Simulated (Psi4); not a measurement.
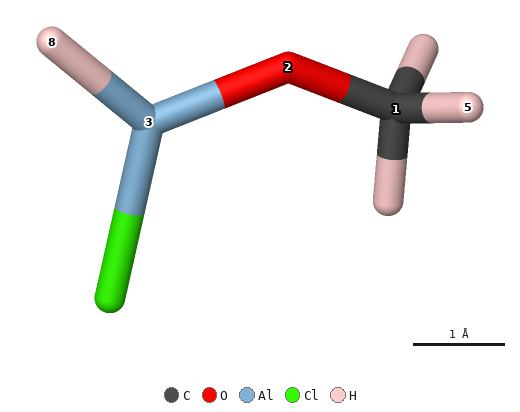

**Figure 1.** The input geometry (stick view, seen at a tilt; atoms are numbered from 1 in the order of the input). Sticks mark near contacts. Bond lengths as drawn: Al–Cl 2.10 Å, Al–H 1.56 Å, Al–O 1.67 Å, C–H 1.09 to 1.10 Å and C–O 1.40 Å.

CH4AlClO: geometry relaxation (part 1 of 2)

- system: CH4AlClO, SMILES C[O][AlH][Cl]
- method: BLYP/STO-3G, RKS, dispersion D3(BJ) (Psi4 1.11)

The geometry comes from this level: PBE0-D4/def2-TZVP.

The program's output
```
gradient() will perform analytic gradient computation.

   => Loading Basis Set <=

    Name: STO-3G
    Role: ORBITAL
    Keyword: BASIS

   => BLYP-D3(BJ): Empirical Dispersion <=

        s6 =       1.000000
        s8 =       2.699600
        a1 =       0.429800
        a2 =       4.235900

         ---------------------------------------------------------
                                   SCF
                              RKS Reference
                        1 Threads,   1525 MiB Core
         ---------------------------------------------------------

  ==> Geometry <==

    Molecular point group: c1
    Full point group: C1

    Geometry (in Angstrom), charge = 0, multiplicity = 1:

       Center              X                  Y                   Z               Mass
    ------------   -----------------  -----------------  -----------------  -----------------
         C            0.552709435835     2.023457861278     0.290381314078    12.000000000000
         O            1.353290918027     0.928887668196    -0.307041060751    15.994914619570
         AL           0.612371333649    -0.602386138347    -0.398363238918    26.981538530000
         CL          -1.351086392068    -0.805948176945     0.337907259328    34.968852682000
         H            0.434359706068     2.849677692664    -0.456242911118     1.007825032230
         H           -0.471022137512     1.718380974354     0.630800111556     1.007825032230
         H            1.097483729204     2.444096766004     1.173711185942     1.007825032230
         H            1.365129907923    -1.755871433358    -0.992310080952     1.007825032230

  Running in c1 symmetry.

  Rotational constants: A =      0.26874  B =      0.09426  C =      0.07075 [cm^-1]
  Rotational constants: A =   8056.68428  B =   2825.81847  C =   2120.90311 [MHz]
  Nuclear repulsion =  197.446381115942444

  Charge       = 0
  Multiplicity = 1
  Electrons    = 48
  Nalpha       = 24
  Nbeta        = 24

  ==> Algorithm <==

  SCF Algorithm Type is DF.
  DIIS enabled.
  MOM disabled.
  Fractional occupation disabled.
  Guess Type is SAD.
  Energy threshold   = 1.00e-08
  Density threshold  = 1.00e-08
  Integral threshold = 1.00e-12

  ==> Primary Basis <==

  Basis Set: STO-3G
    Blend: STO-3G
    Number of shells: 20
    Number of basis functions: 32
    Number of Cartesian functions: 32
    Spherical Harmonics?: true
    Max angular momentum: 1

  ==> DFT Potential <==

   => LibXC <=

    Version 7.1.2

   => Composite Functional: BLYP-D3BJ2B <=

    BLYP GGA Exchange-Correlation Functional

    Deriv               =              1
    GGA                 =           TRUE
    Meta                =          FALSE

    Exchange Hybrid     =          FALSE
    MP2 Hybrid          =          FALSE

   => Exchange Functionals <=

    1.0000     XC_GGA_X_B88

   => Correlation Functionals <=

    1.0000     XC_GGA_C_LYP

   => LibXC Density Thresholds  <==

    XC_GGA_C_LYP:  1.00E-14
    XC_GGA_X_B88:  1.00E-15

   => Molecular Quadrature <=

    Radial Scheme          =       TREUTLER
    Pruning Scheme         =           NONE
    Nuclear Scheme         =       TREUTLER

    Blocking Scheme        =         OCTREE
    BS radius alpha        =              1
    Pruning alpha          =              1
    Radial Points          =             75
    Spherical Points       =            302
    Total Points           =         168939
    Total Blocks           =           1330
    Max Points             =            256
    Max Functions          =             30
    Weights Tolerance      =       1.00E-15

   => Loading Basis Set <=

    Name: (STO-3G AUX)
    Role: JKFIT
    Keyword: DF_BASIS_SCF

  ==> Integral Setup <==

  DFHelper Memory: AOs need 0.005 GiB; user supplied 1.003 GiB.
  SCF_SUBTYPE=INCORE selected. In-core MEM_DF algorithm will be used.
  Using in-core AOs.

  ==> MemDFJK: Density-Fitted J/K Matrices <==

    J tasked:                   Yes
    K tasked:                    No
    wK tasked:                   No
    Memory [MiB]:              1026
    Algorithm:                 Core
    Schwarz Cutoff:           1E-12
    Mask sparsity (%):       3.5156
    Fitting Condition:        1E-10

   => Auxiliary Basis Set <=

  Basis Set: (STO-3G AUX)
    Blend: DEF2-UNIVERSAL-JKFIT
    Number of shells: 150
    Number of basis functions: 480
    Number of Cartesian functions: 572
    Spherical Harmonics?: true
    Max angular momentum: 4

  Cached 100.0% of DFT collocation blocks in 0.115 [GiB].

  Minimum eigenvalue in the overlap matrix is 2.4975184298E-01.
  Reciprocal condition number of the overlap matrix is 1.1359581125E-01.
    Using symmetric orthogonalization.

  ==> Pre-Iterations <==

  SCF Guess: Superposition of Atomic Densities via on-the-fly atomic UHF (no occupation information).

   -------------------------
    Irrep   Nso     Nmo
   -------------------------
     A         32      32
   -------------------------
    Total      32      32
   -------------------------

  ==> Iterations <==

                           Total Energy        Delta E     RMS |[F,P]|

   @DF-RKS iter SAD:  -807.14712163021795   -8.07147e+02   0.00000e+00
   @DF-RKS iter   1:  -808.78083121709778   -1.63371e+00   1.22818e-02 ADIIS/DIIS
   @DF-RKS iter   2:  -808.12356938156506    6.57262e-01   3.63023e-02 ADIIS/DIIS
   @DF-RKS iter   3:  -808.87755565820351   -7.53986e-01   5.71344e-03 ADIIS/DIIS
   @DF-RKS iter   4:  -808.90377784695431   -2.62222e-02   1.80343e-03 ADIIS/DIIS
   @DF-RKS iter   5:  -808.90622660767247   -2.44876e-03   1.29799e-04 ADIIS/DIIS
   @DF-RKS iter   6:  -808.90624313455032   -1.65269e-05   2.76301e-05 DIIS
   @DF-RKS iter   7:  -808.90624402374942   -8.89199e-07   5.43275e-06 DIIS
   @DF-RKS iter   8:  -808.90624405337803   -2.96286e-08   1.67739e-06 DIIS
   @DF-RKS iter   9:  -808.90624405554672   -2.16869e-09   2.78565e-07 DIIS
   @DF-RKS iter  10:  -808.90624405560015   -5.34328e-11   1.13385e-08 DIIS
   @DF-RKS iter  11:  -808.90624405560004    1.13687e-13   1.60977e-09 DIIS
  Energy and wave function converged.

  ==> Post-Iterations <==

   Electrons on quadrature grid:
      Ntotal   =   48.0000148071 ; deviation = 1.481e-05

    Orbital Energies [Eh]
    ---------------------

    Doubly Occupied:

       1A    -99.551926     2A    -54.873595     3A    -18.508348
       4A     -9.791404     5A     -8.859096     6A     -6.713683
       7A     -6.702700     8A     -6.701813     9A     -3.795660
      10A     -2.347100    11A     -2.346185    12A     -2.341951
      13A     -0.820328    14A     -0.624769    15A     -0.559751
      16A     -0.357238    17A     -0.337677    18A     -0.320407
      19A     -0.269869    20A     -0.217093    21A     -0.174039
      22A     -0.161795    23A     -0.137860    24A     -0.114049

    Virtual:

      25A      0.120392    26A      0.141372    27A      0.234531
      28A      0.357526    29A      0.367788    30A      0.386057
      31A      0.409827    32A      0.444771

    Final Occupation by Irrep:
              A
    DOCC [    24 ]
    NA   [    24 ]
    NB   [    24 ]

  @DF-RKS Final Energy:  -808.90624405560004

   => Energetics <=

    Nuclear Repulsion Energy =            197.4463811159424438
    One-Electron Energy =               -1514.9232190035454551
    Two-Electron Energy =                 570.9561352752383527
    DFT Exchange-Correlation Energy =     -62.3735569611864662
    Empirical Dispersion Energy =          -0.0119844820488486
    VV10 Nonlocal Energy =                  0.0000000000000000
    Total Energy =                       -808.9062440556000411

Computation Completed

Properties will be evaluated at   0.000000,   0.000000,   0.000000 [a0]

Properties computed using the SCF density matrix

 Multipole Moments:

 ------------------------------------------------------------------------------------
     Multipole            Electronic (a.u.)      Nuclear  (a.u.)        Total (a.u.)
 ------------------------------------------------------------------------------------

 L = 1.  Multiply by 2.5417464519 to convert [e a0] to [Debye]
 Dipole X            :         -2.2564321            2.9496619            0.6932298
 Dipole Y            :         -5.9284097            6.2285254            0.3001157
 Dipole Z            :         -0.5950369            0.3923431           -0.2026938
 Magnitude           :                                                    0.7821264

 ------------------------------------------------------------------------------------

	total time  =          2 seconds =       0.03 minutes

         ------------------------------------------------------------
                                   SCF GRAD
         ------------------------------------------------------------

  ==> Geometry <==

    Molecular point group: c1
    Full point group: C1

    Geometry (in Angstrom), charge = 0, multiplicity = 1:

       Center              X                  Y                   Z               Mass
    ------------   -----------------  -----------------  -----------------  -----------------
         C            0.552709435835     2.023457861278     0.290381314078    12.000000000000
         O            1.353290918027     0.928887668196    -0.307041060751    15.994914619570
         AL           0.612371333649    -0.602386138347    -0.398363238918    26.981538530000
         CL          -1.351086392068    -0.805948176945     0.337907259328    34.968852682000
         H            0.434359706068     2.849677692664    -0.456242911118     1.007825032230
         H           -0.471022137512     1.718380974354     0.630800111556     1.007825032230
         H            1.097483729204     2.444096766004     1.173711185942     1.007825032230
         H            1.365129907923    -1.755871433358    -0.992310080952     1.007825032230

  Nuclear repulsion =  197.446381115942444

  ==> Basis Set <==

  Basis Set: STO-3G
    Blend: STO-3G
    Number of shells: 20
    Number of basis functions: 32
    Number of Cartesian functions: 32
    Spherical Harmonics?: true
    Max angular momentum: 1

  ==> DFJKGrad: Density-Fitted SCF Gradients <==

    Gradient:                    1
    J tasked:                  Yes
    K tasked:                   No
    wK tasked:                  No
    Integrals threads:           1
    Memory [MiB]:             1144
    Schwarz Cutoff:          1E-12
    Fitting Condition:       1E-10

   => Auxiliary Basis Set <=

  Basis Set: (STO-3G AUX)
    Blend: DEF2-UNIVERSAL-JKFIT
    Number of shells: 150
    Number of basis functions: 480
    Number of Cartesian functions: 572
    Spherical Harmonics?: true
    Max angular momentum: 4

  ==> DFT Potential <==

   => LibXC <=

    Version 7.1.2

   => Composite Functional: BLYP-D3BJ2B <=

    BLYP GGA Exchange-Correlation Functional

    Deriv               =              1
    GGA                 =           TRUE
    Meta                =          FALSE

    Exchange Hybrid     =          FALSE
    MP2 Hybrid          =          FALSE

   => Exchange Functionals <=

    1.0000     XC_GGA_X_B88

   => Correlation Functionals <=

    1.0000     XC_GGA_C_LYP

   => LibXC Density Thresholds  <==

    XC_GGA_C_LYP:  1.00E-14
    XC_GGA_X_B88:  1.00E-15

   => Molecular Quadrature <=

    Radial Scheme          =       TREUTLER
    Pruning Scheme         =           NONE
    Nuclear Scheme         =       TREUTLER

    Blocking Scheme        =         OCTREE
    BS radius alpha        =              1
    Pruning alpha          =              1
    Radial Points          =             75
    Spherical Points       =            302
    Total Points           =         168939
    Total Blocks           =           1330
    Max Points             =            256
    Max Functions          =             30
    Weights Tolerance      =       1.00E-15

  -Total Gradient:
     Atom            X                  Y                   Z
    ------   -----------------  -----------------  -----------------
       1        0.000027796525     0.000167677869     0.000031102902
       2        0.000193586410     0.000117667292    -0.000044711764
       3        0.000049039824     0.000020486229    -0.000015575536
       4        0.000173596444    -0.000101445815    -0.000101063729
       5       -0.000056243729     0.000171483853    -0.000059120431
       6       -0.000099005786     0.000028158400     0.000053026239
       7        0.000028880350     0.000125878138     0.000142237840
       8        0.000059645173    -0.000280887545    -0.000093320859

	total time  =          0 seconds =       0.00 minutes
```

Standard output
```
Step     Time          Energy          fmax
LBFGS:    0 00:43:21   -22011.123798        2.987395
LBFGS:    1 00:43:24   -22011.267694        1.174986
LBFGS:    2 00:43:27   -22011.322510        0.659259
LBFGS:    3 00:43:30   -22011.334098        0.468542
LBFGS:    4 00:43:33   -22011.352535        0.334846
LBFGS:    5 00:43:35   -22011.358861        0.362083
LBFGS:    6 00:43:38   -22011.368437        0.375970
LBFGS:    7 00:43:41   -22011.375513        0.361565
LBFGS:    8 00:43:44   -22011.388054        0.370296
LBFGS:    9 00:43:46   -22011.398146        0.331227
LBFGS:   10 00:43:49   -22011.404274        0.251891
LBFGS:   11 00:43:52   -22011.408815        0.227814
LBFGS:   12 00:43:55   -22011.415429        0.304892
LBFGS:   13 00:43:57   -22011.425431        0.376743
LBFGS:   14 00:44:00   -22011.436034        0.296283
LBFGS:   15 00:44:03   -22011.443646        0.251845
LBFGS:   16 00:44:06   -22011.449909        0.215893
LBFGS:   17 00:44:09   -22011.453907        0.218737
LBFGS:   18 00:44:11   -22011.457256        0.144481
LBFGS:   19 00:44:14   -22011.459247        0.083394
LBFGS:   20 00:44:17   -22011.459840        0.052160
LBFGS:   21 00:44:20   -22011.459979        0.034006
LBFGS:   22 00:44:22   -22011.460035        0.024482
LBFGS:   23 00:44:25   -22011.460065        0.015526
converged: True
C      0.108265     1.161696     0.250127
O      0.908846     0.067126    -0.347295
Al     0.167927    -1.464148    -0.438618
Cl    -1.795531    -1.667710     0.297653
H     -0.010085     1.987916    -0.496497
H     -0.915467     0.856619     0.590546
H      0.653039     1.582335     1.133457
H      0.920685    -2.617634    -1.032564
```

Trajectory as extended XYZ (Å, eV, eV/Å), 13 of the 24 frames kept, from step=0 to step=23
```
8
Properties=species:S:1:pos:R:3:forces:R:3 step=0 energy=-22011.12398
C     0.1322    1.2506    0.2630   -0.7933  -0.0302   0.3100
O     0.6453    0.0520   -0.2460    1.6508  -2.1750  -1.2119
Al    0.1034   -1.5197   -0.4266    0.6397  -0.4423  -0.3689
Cl   -1.8290   -2.0078    0.2244   -0.1962   0.0095   0.0814
H     0.1184    2.0124   -0.5225   -0.0866   0.9057  -0.6823
H    -0.8865    1.1362    0.6500   -1.0728   0.2576   0.5016
H     0.7702    1.6126    1.0750    0.5417   0.5204   0.8548
H     1.0380   -2.5933   -1.0729   -0.7011   0.9347   0.5176
```

Cost: the Psi4 run behind this (8 atoms in its input) took 70 s on one thread of Intel Xeon Platinum 8375C (Ice Lake). The host was shared, so the time is rough.
